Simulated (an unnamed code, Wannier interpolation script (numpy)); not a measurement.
# Berry curvature and Hall response of 2H ReSe2 monolayer, part 2 of 2

How large a transverse current does the Berry curvature of 2H ReSe2 monolayer drive, and how does it follow the filling?

unnamed code; PBE with U = 0.75 eV on Re, plane waves, spinors with spin–orbit coupling; Wannier interpolation.

So far. Step 5 (Topological invariants): The lowest 47 bands and the next ones touch, or come too close for this mesh to tell, so no index of the whole zone is read. Step 6 (Overlaps and projections): The run wrote the overlaps, projections and energies for the next step.

## Step 7: Interpolation on dense meshes

Level of this step: Wannier interpolation of PBE+U plane-wave DFT on spinors with spin-orbit coupling, norm-conserving fully relativistic potentials; rigid bands, intrinsic parts; majority spin along the axis (Wannier interpolation script (numpy)).

The Berry curvature peaks sharply where spin–orbit coupling splits states near the Fermi energy, so the sum is repeated on finer meshes, and a temperature smooths the occupation step.

A script picks the subspace from the projections, lowers the spread by a short descent, and takes spin and orbital operators from the orthonormalised projections. Pairs of states closer than 0.02 eV are damped in the spin and orbital sums (the key broadening serves the optics alone). Meshes are rounded to multiples of the Wannier mesh, and the results are averaged over the point group, which imposes its zeros and equalities. The tops of the windows are set anew from the energies on the Wannier mesh. The cell holds 16.5 Å along the normal, vacuum included. Logs give S/cm of that cell; tables and results give the sheet's conductance, and components with a current or field along the normal have no meaning. The axis is that of the majority spin, which the programs print as a positive magnetization.

The input, berry.in:

```
seed = w
model = projections
fermi_energy = 2.72317
temperature = 100
threads = 4
electrons = 19
moments = 0.000 -0.000 0.162  -0.000 -0.000 0.004  0.000 0.000 0.004
meshes = 55 55 1  120 120 1  175 175 1
reduce_mesh = true
outer_window = -13.37 12.53
frozen_window = -13.37 5.34
subspace_iterations = 15
spread_steps = 150
start = atomic
broadening = 0.1
plane = -0.5 -0.5 -0.0  1 0 0  0 1 0
plane_points = 61
node_window = 0.2
node_mesh = 14
tight_binding_limit = true
bands_file = bands.tsv
path = 0 0 0  0.5 -0 -0  0.33333333 0.33333333 -0  0 0 0
check_window = 1.5
```

Command:

```console
> python berry.py berry.in
```

Output:

```text
Wannier interpolation of Berry-phase quantities

 bands 76, functions 28, k-points 25 (5 5 1), neighbours 8
 states in the outer window: 44 to 47; frozen: 25 to 26
 subspace: Omega_I = 39.3810 A^2 after 15 iterations; least singular value of the projections 3.77e-01; spread descent 150 steps; share on the trial orbitals 0.9846
 total spread 47.0127 A^2
   n      centre (A)                     spread (A^2)
   1   -0.0012    0.0652    8.2551     3.2669
   2   -0.0024    0.0675    8.2550     3.2533
   3   -0.0001   -0.0023    8.2549     1.4908
   4   -0.0014   -0.0027    8.2551     1.5205
   5    0.0002   -0.0030    8.2551     1.6084
   6    0.0008   -0.0035    8.2550     1.6254
[...]
sums are averaged over 12 operations of the point group (6 with time reversal)
 Fermi level of the model for 19 electrons at 100 K: 2.7301 eV (+7 meV from the typed one)

 bands on the path within 1.5 eV of the Fermi level: miss against the run's own, r.m.s. 19.0 meV, largest 107 meV (479 levels)
 model ready after 5 s

 anomalous Hall conductivity at the Fermi level (S/cm)
   mesh            T = 0: yz          zx          xy    |  T: yz          zx          xy       seconds   points summed
   55   55    1          0.0         0.0       267.9  |         0.0         0.0       274.6       1.4      3025
  120  120    1          0.0         0.0       247.9  |         0.0         0.0       253.0       1.2      2725
  175  175    1          0.0         0.0       260.4  |         0.0         0.0       261.1       2.3      5550
 mesh 55 55 1: spin Hall z:xy x:yz y:zx    -101.1      -4.8      -5.7; orbital     641.3      57.6     428.3; Nernst   0.000   0.000   0.230
 mesh 120 120 1: spin Hall z:xy x:yz y:zx     -92.8      -4.9      -5.7; orbital     637.8      57.8     424.7; Nernst   0.000   0.000   0.065
 mesh 175 175 1: spin Hall z:xy x:yz y:zx     -93.2      -4.9      -5.7; orbital     637.4      57.8     424.6; Nernst   0.000   0.000   0.347
 without the off-diagonal position elements, mesh 120 120 1, at T:         0.0         0.0       247.5
 largest part removed by the averaging on the shifted mesh 55 55 1 (noise of model and mesh): ahc 0, shc 16, ohc 41

 at the Fermi level, T = 100 K: states below 19.000, density of states 2.790 /eV a cell
 anomalous Nernst conductivity yz zx xy (A/(m K)):     0.000     0.000     0.347
 plasma energies xx yy zz (eV):    1.809    1.809    0.000
 spin moment of the model (muB):    0.000    0.000    0.252
 orbital moment about the atoms (muB):   0.0000   0.0000  -0.0997
 spin Hall conductivity ((hbar/e) S/cm); rows current, columns field
   x         0.0        0.0        0.0
             0.0        0.0       -4.9
             0.0        5.7        0.0
   y         0.0        0.0        4.9
             0.0        0.0        0.0
            -5.7        0.0        0.0
   z         0.0      -93.2        0.0
            93.2        0.0        0.0
             0.0        0.0        0.0
 orbital (atom-centred) Hall conductivity ((hbar/e) S/cm); rows current, columns field
   x         0.0        0.0        0.0
             0.0        0.0       57.8
             0.0     -424.6        0.0
   y         0.0        0.0      -57.8
             0.0        0.0        0.0
           424.6        0.0        0.0
   z         0.0      637.4        0.0
          -637.4        0.0        0.0
             0.0        0.0        0.0
[...]
curvature map on 61 x 61 points: largest |Omega| x y z (A^2)        2.5        0.7      258.8

 touching points of neighbouring bands within 0.2 eV: 0 found (1 s; the search isn't exhaustive)
    k (fractional)              lower band  E-EF (eV)  Chern number

 done after 13 s
```

Elapsed: 13 s, on 4 threads of Arm Neoverse V1, shared host; peak memory 0.15 GiB; 30 s of CPU time.

The model follows the run's bands within 1.5 eV of the Fermi energy to 19 meV r.m.s. and 107 meV at worst, inside the 50 and 400 meV that were set as limits.

Wannier model against the run's bands. Electronic bands along the path, in eV, zero at the Fermi level of the self-consistent run; # counts the bands kept:

```
point    #10    #11    #12    #13    #14   #15   #16   #17
    Γ  -2.90  -1.67  -1.54   0.92   0.96  1.21  1.22  1.44
    M  -2.79  -2.41  -2.29  -0.34  -0.12  0.28  0.48  2.07
    K  -3.44  -2.04  -1.53  -1.07  -0.90  0.76  1.44  1.64
    Γ  -2.90  -1.67  -1.54   0.92   0.96  1.21  1.22  1.44
```

The same for DFT:

```
point    #10    #11    #12    #13    #14   #15   #16   #17
    Γ  -2.90  -1.67  -1.54   0.92   0.96  1.21  1.22  1.44
    M  -2.75  -2.40  -2.31  -0.35  -0.12  0.26  0.47  2.10
    K  -3.39  -2.01  -1.51  -1.05  -0.89  0.86  1.42  1.71
    Γ  -2.90  -1.67  -1.54   0.92   0.96  1.21  1.22  1.44
```

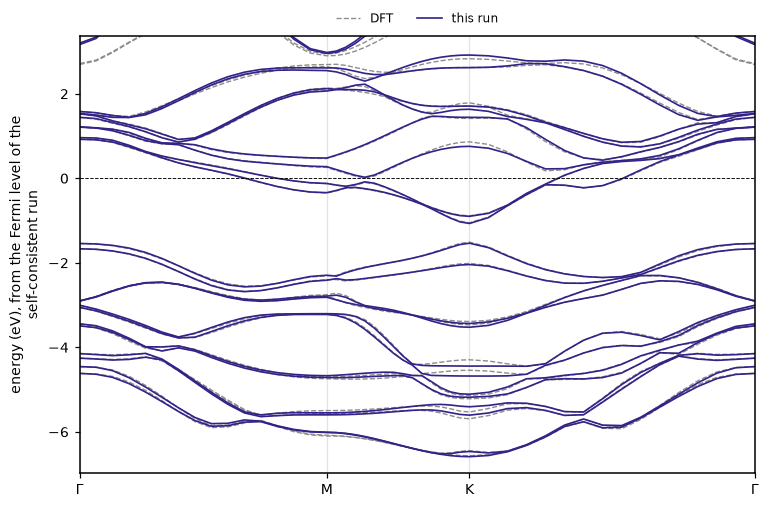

Electronic bands along the path; dashed: DFT.

On the meshes from coarse to fine the Hall conductance at 100 K reads 1.170, 1.078 and 1.113 e²/h. The last step changes it by about 3 %.

On the meshes from coarse to fine the spin Hall component z:xy at 100 K reads -0.431, -0.395 and -0.397 (hbar/e) e²/h. The last step changes it by under 1 %, so at the Fermi energy the sum has settled for this model.

T = 100 K, mesh [175, 175, 1]. The anomalous Hall conductivity, xy by shift of the Fermi energy, zero at the neutral filling:

```
shift of the Fermi energy (eV)  anomalous Hall conductivity, xy (e²/h)
                          -1.4                                 -0.0580
                          -1.2                                  -0.022
                          -1.0                                   0.037
                          -0.8                                   0.069
                          -0.6                                -0.00400
                          -0.4                                  -0.128
                          -0.2                                  -0.153
                           0.0                                    1.11
                           0.2                                   -1.24
                           0.4                                   0.268
                           0.6                                   0.179
                           0.8                                  -0.495
                           1.0                                   0.258
                           1.2                                   0.189
                           1.4                                   0.442
```

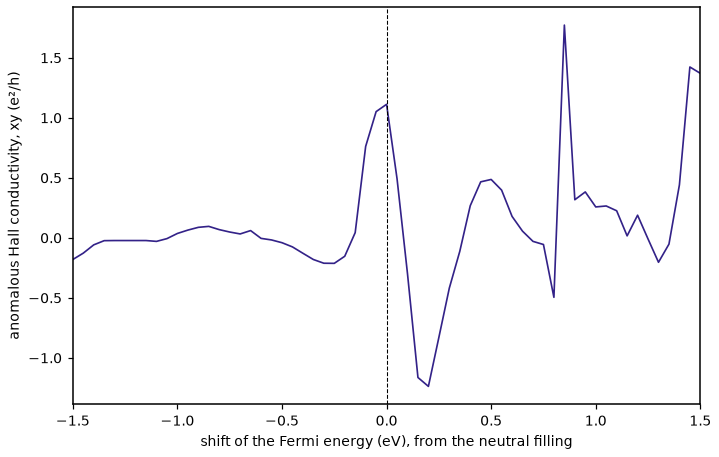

Anomalous Hall conductivity, xy, plotted against shift of the Fermi energy.

T = 100 K, mesh [175, 175, 1]. The spin Hall conductivity, z:xy by shift of the Fermi energy, zero at the neutral filling:

```
shift of the Fermi energy (eV)  spin Hall conductivity, z:xy ((hbar/e) e²/h)
                         -1.50                                        -0.064
                         -1.25                                         0.014
                         -1.00                                        -0.017
                         -0.75                                        -0.075
                         -0.50                                        -0.065
                         -0.25                                         0.072
                          0.00                                        -0.397
                          0.25                                        -0.177
                          0.50                                         0.571
                          0.75                                         0.496
                          1.00                                         0.808
                          1.25                                         0.621
                          1.50                                         0.691
```

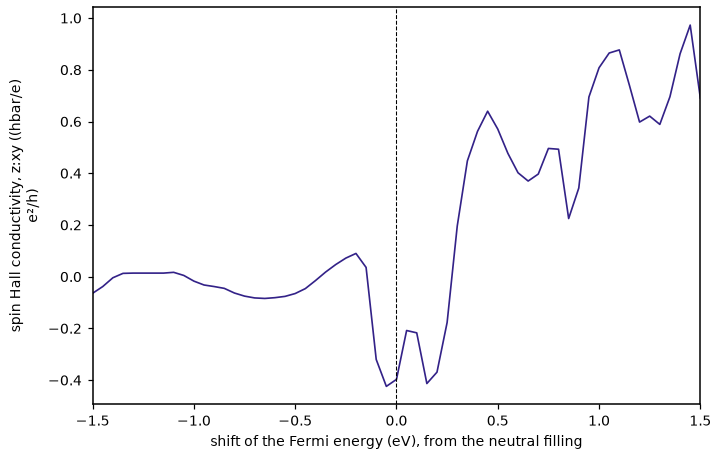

Spin Hall conductivity, z:xy, plotted against shift of the Fermi energy.

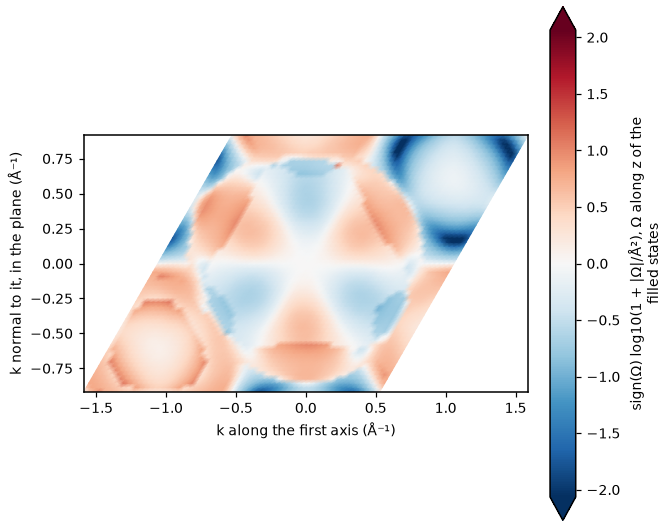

Sign(Ω) log10(1 + |Ω|/Å²), Ω along z of the filled states over k along [1.0, 0.0, 0.0] and k along [0.0, 1.0, 0.0].

## Step 8: By hand

The log gives 261.1 S/cm for a cell 16.51 Å high. A sheet's conductance is that value times the height: 261.1 S/cm × 16.51×10⁻⁸ cm = 4.310×10⁻⁵ S. One quantum is e²/h = 3.874×10⁻⁵ S, so the sheet carries 1.113 e²/h, whatever the vacuum.

## Step 9: What came out

* state: ferromagnetic
* anomalous Hall conductivity at 100 K, σ_xy: 1.113 e²/h
* anomalous Nernst conductivity at 100 K: 0.57 nA/K, in doubt
* spin Hall conductivity z:xy (spin:current,field) at 100 K: -0.397 (hbar/e) e²/h
* Wannier functions: 28, miss along the path 19 meV r.m.s. near the Fermi energy

In words: At 100 K the intrinsic Hall conductivity of the sheet is 1.11 e²/h. The spin Hall conductivity z:xy is -0.397 (hbar/e) e²/h. In doubt: the Nernst value (not converged in the mesh; not checked against a second model). A shift of the Fermi energy by ±0.1 eV moves the largest component between -0.298 and 1.11 e²/h, so doping, disorder or another functional can change it much. Leaving out the off-diagonal position elements (the tight-binding limit) moves the Hall vector by 2.1 %. The curvature is concentrated in small spots (up to 259 Å² on the map), which is why the sums need dense meshes. In the results only the spin Hall component with the spin along the moments is given; where spin–orbit splittings are small, it also hangs on the damping of close pairs (0.02 eV here). Only the intrinsic part is computed; wherever there are carriers, scattering adds side-jump and skew parts of either sign. The moments ended far under the typed ones, so the state and its Hall response may hang strongly on the settings.

[Logs and program files are shortened in this print: banners, set-up blocks, solver, clock and traceback lines can be left out without a mark of their own.]

[Logs are printed without paths, hosts, clocks, repeated set-up lines and the standing remarks that a program may print on its own settings, such as how far it seeks lower states.]

[Hosts, paths, dates, database ids (printed as entryN), source tags and the programs' standing remarks are cut or masked in the printed files.]

[Where a cell is said to come from a database of computed structures, the database is the Materials Project.]

[Lattice constants of own cells that a recipe calls measured were typed without a cited source.]
